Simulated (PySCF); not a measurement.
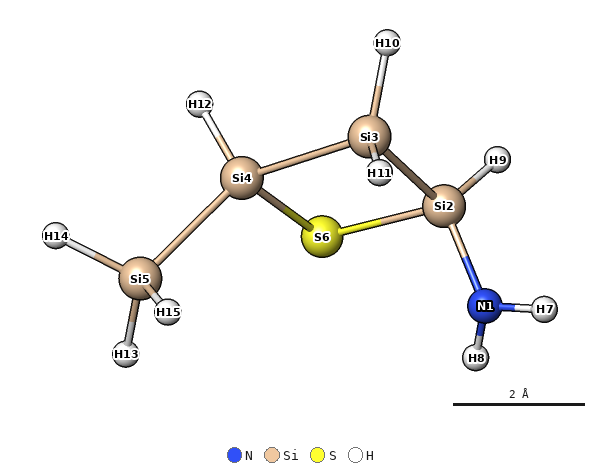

*The structure (ball-and-stick view, seen at a tilt; atoms are numbered from 1 in the order of the input).*

Bond lengths as drawn: H–N 1.01 Å, H–Si 1.46 to 1.47 Å, N–Si 1.72 Å, Si–Si 2.32 to 2.36 Å and S–Si 2.18 to 2.21 Å.

## Run report: Si4NH9S, NMR shielding calculation

Si4NH9S, SMILES N[Si@@H]1[SiH2][Si@H]([SiH3])S1, computed with GIAO PBE0/pcSseg-1 NMR shielding, non-relativistic, gas phase (PySCF 2.14.0).

The geometry comes from this level: GFN2-xTB. Figures and captions count atoms from 1; the log counts them from 0 in places.

### The program's output
```
coarse grid: 14768 points
cycle   1  E = -1615.5487490494  dE =  3.039e-01  |g| = 4.782e-01  |ddm| = 3.662e+00
cycle   2  E = -1615.5020007692  dE =  4.675e-02  |g| = 6.487e-01  |ddm| = 1.476e+00
cycle   3  E = -1615.6053987479  dE = -1.034e-01  |g| = 4.106e-02  |ddm| = 9.658e-01
cycle   4  E = -1615.6057776121  dE = -3.789e-04  |g| = 1.543e-02  |ddm| = 7.926e-02
cycle   5  E = -1615.6058373911  dE = -5.978e-05  |g| = 5.769e-03  |ddm| = 3.052e-02
cycle   6  E = -1615.6058454275  dE = -8.036e-06  |g| = 1.509e-03  |ddm| = 1.088e-02
final grid: 118792 points
cycle   7  E = -1615.6363642763  dE = -1.562e-05  |g| = 5.423e-03  |ddm| = 2.033e-02
cycle   8  E = -1615.6363585598  dE =  5.717e-06  |g| = 7.288e-03  |ddm| = 1.331e-02
cycle   9  E = -1615.6363701078  dE = -1.155e-05  |g| = 5.366e-04  |ddm| = 8.346e-03
cycle  10  E = -1615.6363701673  dE = -5.948e-08  |g| = 9.790e-05  |ddm| = 8.335e-04
cycle  11  E = -1615.6363701698  dE = -2.513e-09  |g| = 3.242e-05  |ddm| = 1.865e-04
cycle  12  E = -1615.6363701701  dE = -2.992e-10  |g| = 1.012e-05  |ddm| = 7.154e-05
```

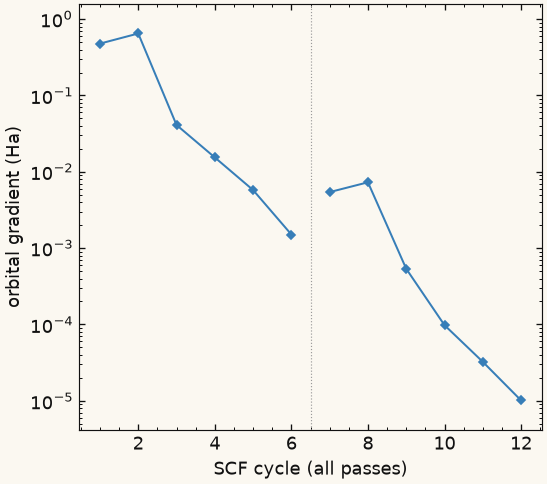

*Convergence of the self-consistent field: orbital gradient against the SCF cycle. The dotted line marks the change from a coarse to the final integration grid.*

The first 6 cycles use a coarse grid, the final grid takes over at cycle 7, and the field converges after 12 cycles in all.

```
converged SCF energy = -1615.6363701701

GIAO shielding tensors (ppm)
atom      isotropic    diamagn.    paramagn.     s11        s22        s33       span
  0 N      241.443     316.016     -74.573    195.711    240.006    288.613     92.902
  1 Si     343.110     879.760    -536.650    312.964    352.075    364.291     51.328
  2 Si     423.458     881.215    -457.757    359.255    414.253    496.867    137.612
  3 Si     391.214     880.375    -489.162    330.361    383.369    459.911    129.550
  4 Si     455.122     879.834    -424.712    420.481    462.236    482.650     62.169
  5 S      686.399    1061.039    -374.640    601.513    626.336    831.349    229.836
  6 H       31.622      29.323       2.298     23.961     26.749     44.155     20.193
  7 H       31.089      31.128      -0.039     23.724     28.666     40.877     17.153
  8 H       25.353      28.366      -3.013     21.107     23.941     31.011      9.904
  9 H       27.235      29.518      -2.283     24.297     24.952     32.455      8.158
 10 H       27.371      29.918      -2.548     24.566     25.226     32.320      7.754
 11 H       26.109      29.466      -3.357     22.161     25.045     31.120      8.959
 12 H       27.915      28.875      -0.960     24.306     26.426     33.013      8.707
 13 H       28.059      28.465      -0.406     24.372     25.572     34.233      9.861
 14 H       27.990      29.091      -1.101     24.449     26.670     32.851      8.401
```

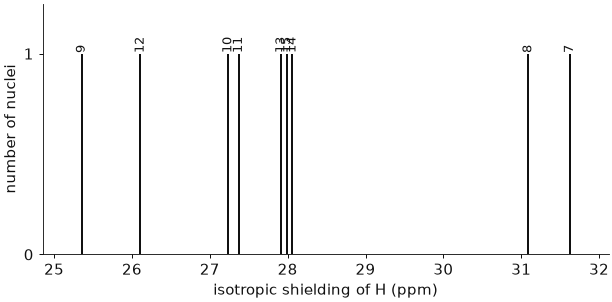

*Isotropic shieldings of the hydrogen nuclei in this fixed geometry, labelled by atom number; shielding grows to the right, so chemical shift grows to the left.*

The least shielded is H9 (25.4 ppm), the most shielded H7 (31.6 ppm).

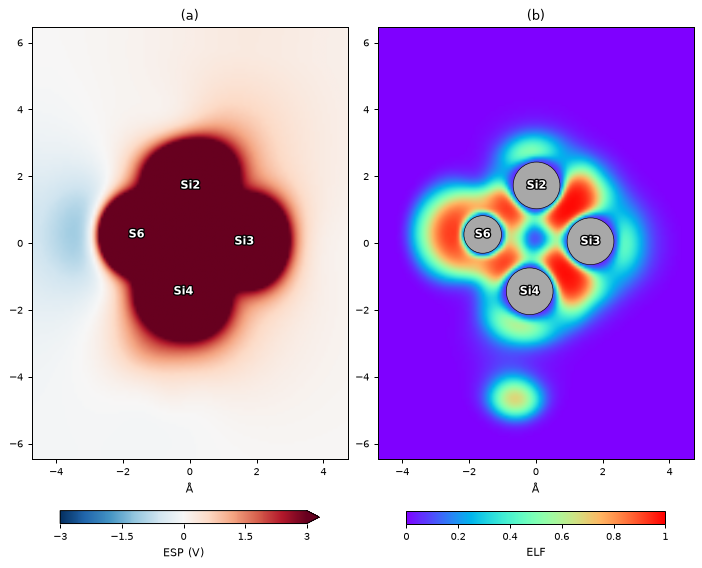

*(a) electrostatic potential; (b) ELF on the plane of atoms Si3, Si4 and S6. Grey discs, where drawn, cover atomic cores.*

Atoms in the plane: Si and S. Si–Si (2.33 Å): the ELF peaks at about 1 between the atoms (a covalent bond).

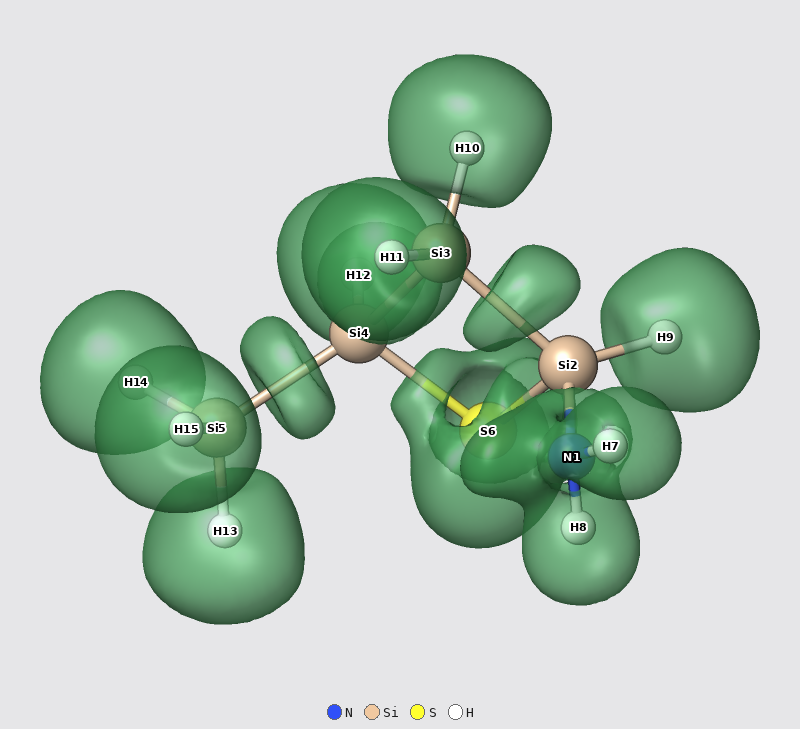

*Isosurface of the electron localisation function at 0.75 (green), seen at a tilt. Core shells and regions of very low density are left out.*

Values along some short contacts:

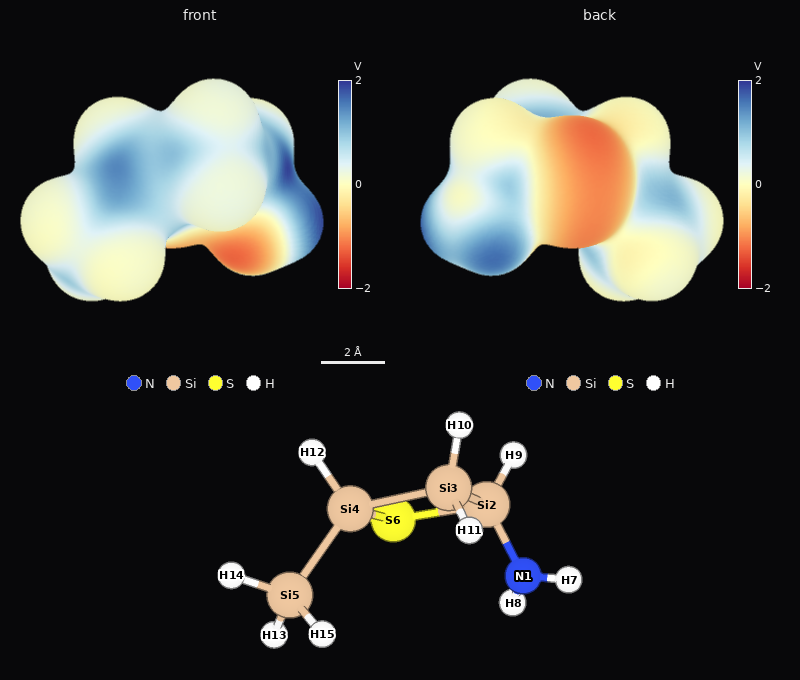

*The electrostatic potential painted on the density surface at 0.002 e/bohr³, seen at a tilt and from behind; red is negative and blue positive. The bare structure is drawn below in the same view.*

A positive charge is drawn to the negative regions and a negative charge to the positive ones.

This output came from the following input.

### Input file
```
{"job": {"kind": "nmr", "xc": "PBE0", "basis": "pcSseg-1"}, "charge": 0, "multiplicity": 1}
N      2.570856    -0.451765     0.755547
Si     1.965127    -0.157034    -0.829741
Si     0.455736     1.611408    -0.863133
Si    -1.200407    -0.054047    -1.061449
Si    -2.781604    -0.549382     0.558423
S      0.361322    -1.611699    -1.095451
H      3.381069     0.048343     1.081350
H      2.593522    -1.404208     1.085826
H      2.914369    -0.427494    -1.913158
H      0.609858     2.557178    -1.976983
H      0.376328     2.456536     0.335469
H     -1.765854    -0.137397    -2.417862
H     -2.766584    -1.924514     1.054468
H     -4.126631    -0.279354     0.042263
H     -2.591521     0.331417     1.716865
```

The first line tells a small driver script what to run in PySCF; the rest is the geometry in Å.

Launch command:
```bash
OMP_NUM_THREADS=1 python <driver script> task.json out
```

### Summary

- outcome: converged
- total energy: −1615.636370 hartree
- HOMO: −7.00 eV
- LUMO: −1.32 eV
- dipole moment: 2.30 D
- isotropic shielding, N: 241.4 ppm
- isotropic shielding, Si: 343.1 to 455.1 ppm
- isotropic shielding, S: 686.4 ppm
- isotropic shielding, H: 25.4 to 31.6 ppm
- hardware: 1 CPU thread, shared host
- wall time: 56 s
- peak memory: 0.77 GiB

Hardware: one thread of Arm Neoverse N1. The machine was shared with other jobs.
